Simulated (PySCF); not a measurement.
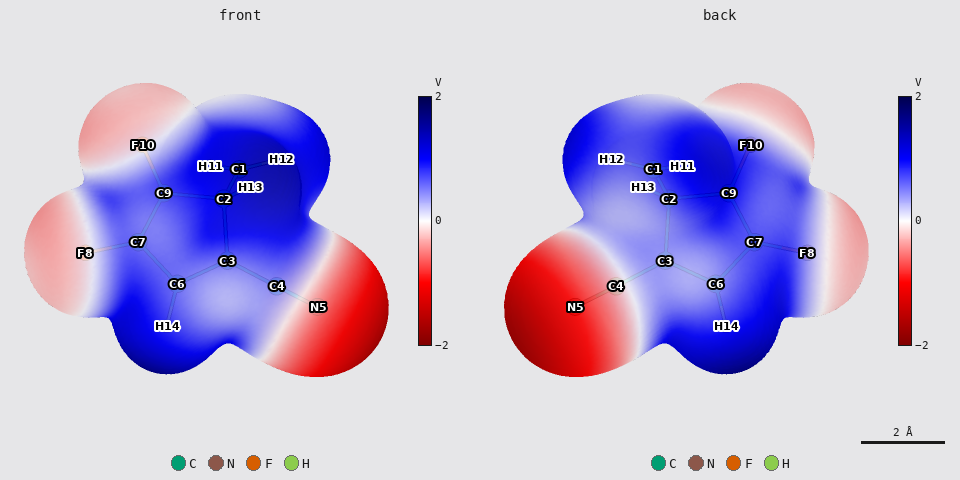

C₇H₄F₂N (doublet). The electrostatic potential painted on the density surface at 0.002 e/bohr³, seen from the front and from behind; red is negative and blue positive.

Geometry: GFN2-xTB.

Level of theory: UKS B3LYP, pcH-1 on C F H N, non-relativistic, mean-field spin-orbit, GIAO (PySCF).

```xyz
14

C     0.3120    1.7992   -0.3300
C     0.1099    0.6338    0.5523
C     0.7433   -0.5952   -0.1021
C     2.1070   -0.6671   -0.3941
N     3.2330   -0.7167   -0.6131
C    -0.2109   -1.5189   -0.3650
C    -1.4780   -1.0316    0.1098
F    -2.6065   -1.7334    0.0071
C    -1.3205    0.1928    0.6486
F    -2.2468    0.9759    1.1926
H    -0.3117    1.9247   -1.1928
H     1.1955    2.3969   -0.2301
H     0.5492    0.8099    1.5402
H    -0.0762   -2.4707   -0.8454
```

**Which sites attract a positive test charge, and which a negative one?**

A positive charge is drawn to the negative regions and a negative charge to the positive ones. The most negative region (about −1.7 V) lies over N5, the most positive (about +1.6 V) over H14. N5 is a likely acceptor of a hydrogen bond.

Run time: the PySCF run behind this (14 atoms in its input) took 84 s on one thread of Arm Neoverse V2, with a peak memory of 1.1 GiB. The host was shared, so the time is rough.
